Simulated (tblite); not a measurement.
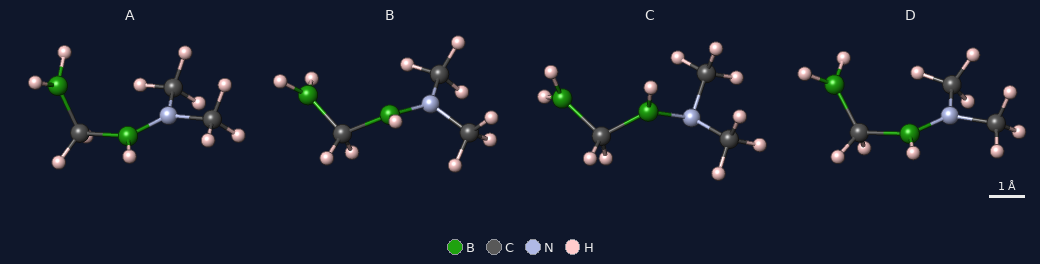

4 geometries from one relaxation of C3H11B2N, in shuffled order. The picture is a ball-and-stick view, seen at a tilt.

The calculation used GFN2-xTB geometry optimisation, gas phase in tblite. 

**Order the frames from highest to lowest energy.**

C, B, D, A. They are steps 0, 32, 58, 129, at +1.358 eV, +0.826 eV, +0.131 eV relative to the last. An H atom moves most after the best rigid fit: 1.99 Å. Largest moves by element: H 1.99 Å, B 0.71 Å, C 0.69 Å, N 0.46 Å. Near-neighbour distances that change, for instance: B–N 1.542 → 1.383 Å, B–C 1.567 → 1.607 Å, B–C 1.594 → 1.555 Å, C–H 1.122 → 1.084 Å. Bond angles that change, for instance: B–N–C 110.4° → 125.9°, B–N–C 110.1° → 123.1°, B–C–H 108.7° → 113.3°. Among other motions, groups turn about B–C by about 35°, B–C by about 25°. Over 129 geometry steps the energy falls by 1.358 eV. Cost: 1 s on 1 thread of Arm Neoverse N1, on a shared host.
